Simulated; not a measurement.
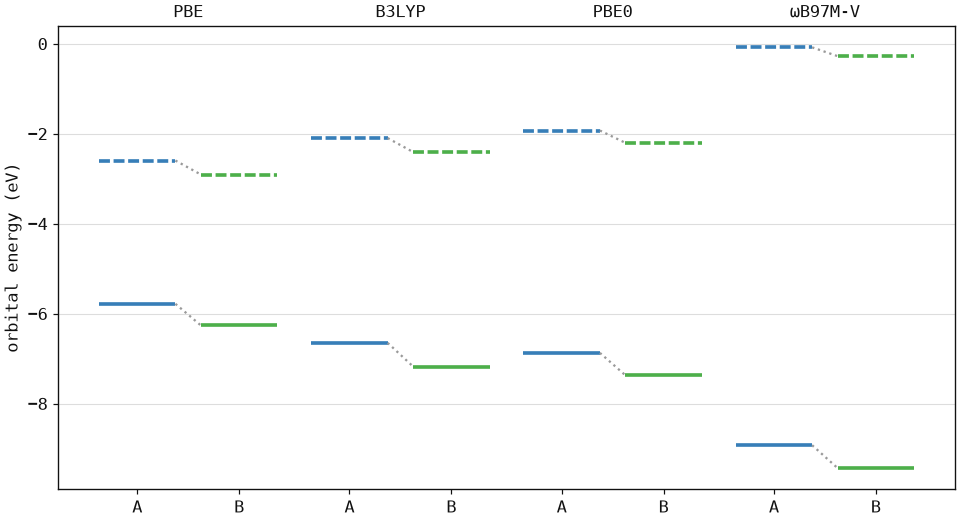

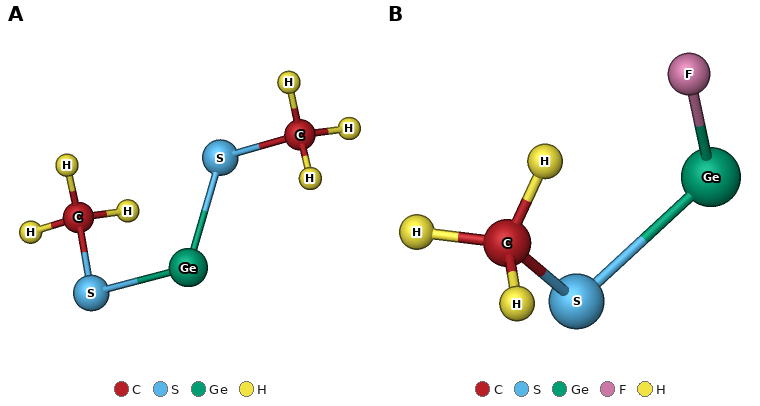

One change: A, C₂H₆GeS₂ (SMILES C[S][Ge][S]C), becomes B, CH₃FGeS (SMILES C[S][Ge][F]). CH₃S (bound through S) on Ge is replaced by F. HOMO (solid) and LUMO (dashed) computed in def2-TZVPP at PBE0-D4/def2-TZVP geometries, both minima by their frequencies, gas phase.

> What does the change do to HOMO and LUMO?

PBE: the HOMO falls by 0.48 eV, the LUMO falls by 0.31 eV, and the separation goes from 3.19 to 3.35 eV. B3LYP: the HOMO falls by 0.53 eV, the LUMO falls by 0.31 eV, and the separation goes from 4.55 to 4.77 eV. PBE0: the HOMO falls by 0.50 eV, the LUMO falls by 0.27 eV, and the separation goes from 4.94 to 5.17 eV. ωB97M-V: the HOMO falls by 0.51 eV, the LUMO falls by 0.20 eV, and the separation goes from 8.85 to 9.16 eV.

> Do the functionals agree on the effect?

They agree on the direction for both levels; the HOMO shift lies between −0.53 and −0.48 eV and the LUMO shift between −0.31 and −0.20 eV, while the separations themselves differ by up to 5.8 eV between functionals.

Note: one conformer of each flexible molecule.
